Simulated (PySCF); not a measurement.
C₉H₈O₃W (WCpMe(CO)3)

The calculation's input:

```
{"job": {"kind": "uv", "xc": "B3LYP", "basis": "def2-SVPD", "ip": false, "nstates": 10}, "charge": 0, "multiplicity": 1}
W     -0.336723     0.012832    -0.370042
C     -1.181446     0.627359     1.718754
C      0.152022     1.125938     1.675212
C      1.027392     0.010988     1.599958
C      0.249947    -1.178926     1.590225
C     -1.121667    -0.800479     1.669558
H     -2.084178     1.229645     1.808252
H      0.448950     2.172778     1.710597
H      2.113512     0.059161     1.538617
H      0.637167    -2.195919     1.555827
H     -1.970402    -1.480614     1.717960
C      1.757667     0.055986    -1.327489
H      1.763602     0.029307    -2.424496
H      2.315457    -0.819289    -0.962736
H      2.277680     0.970697    -1.006163
C     -0.260637     1.608266    -1.561587
O     -0.175638     2.553996    -2.210345
C     -2.173345     0.011422    -1.147416
O     -3.241266     0.005240    -1.577287
C     -0.239367    -1.529593    -1.623660
O     -0.145478    -2.452816    -2.303308
```

Run with:

```sh
OMP_NUM_THREADS=2 python probes_run.py task.json out
```

Geometry: PBE0-D3(BJ)/def2-SVP; core potentials replace the inner electrons of W.

Computed with B3LYP/def2-SVPD, SCF density, gas phase, scalar-relativistic core potentials on the heavy atoms (PySCF).

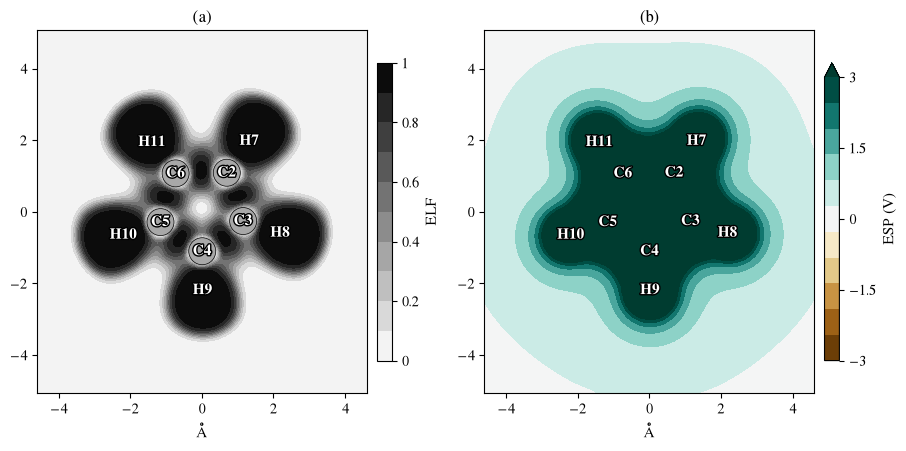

Figure 1. (a) electron localisation function; (b) electrostatic potential on the plane of atoms C6, C5 and H10. Grey discs cover the atomic cores in the ELF map.

> Interpret the plot.

- The plane passes through C and H nuclei.
- C–C (1.42 Å): the ELF peaks at about 0.95 between the atoms, as expected for localised, covalent bonding.
- C–H (1.09 Å): the ELF climbs to about 1 towards the hydrogen, as it does in any bond to H: an ordinary covalent bond to hydrogen.
- The potential has no marked negative region in this plane.

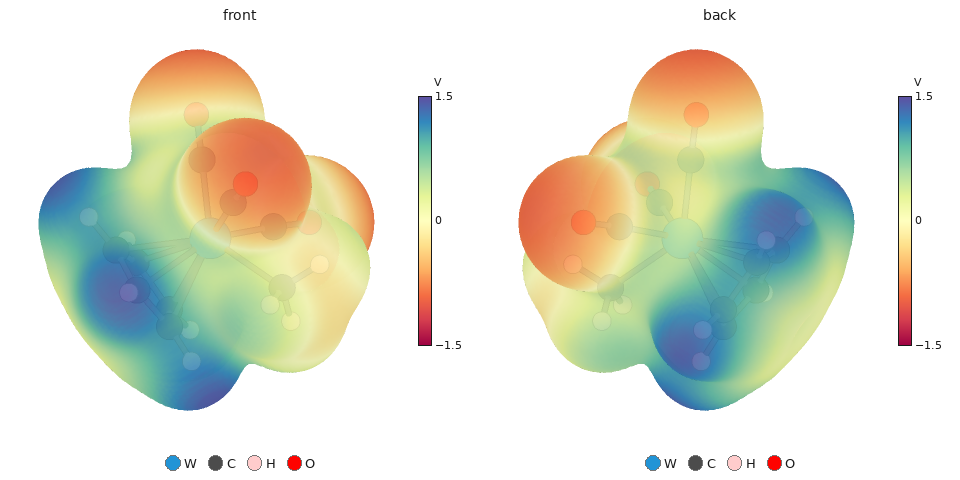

Figure 2. The molecular electrostatic potential painted on the density surface at 0.002 e/bohr³, seen from the front and from behind; the colour scale runs from red (negative) to blue (positive).

> Which sites attract a positive test charge, and which a negative one?

A positive charge is drawn to the negative regions and a negative charge to the positive ones. The most negative region (about −0.9 V) lies over O17, O19 and O21, the most positive (about +1.4 V) over the H atoms.

> How polar is the molecule by this calculation?

Its dipole moment is 4.47 D.

Run time: the TDDFT B3LYP/def2-SVPD run behind this (21 atoms in its input) took 1.9 min (wall time) on 2 threads of Intel Xeon Platinum 8488C, with a peak memory of 2.3 GiB. The host was shared with other jobs, which can slow a run.
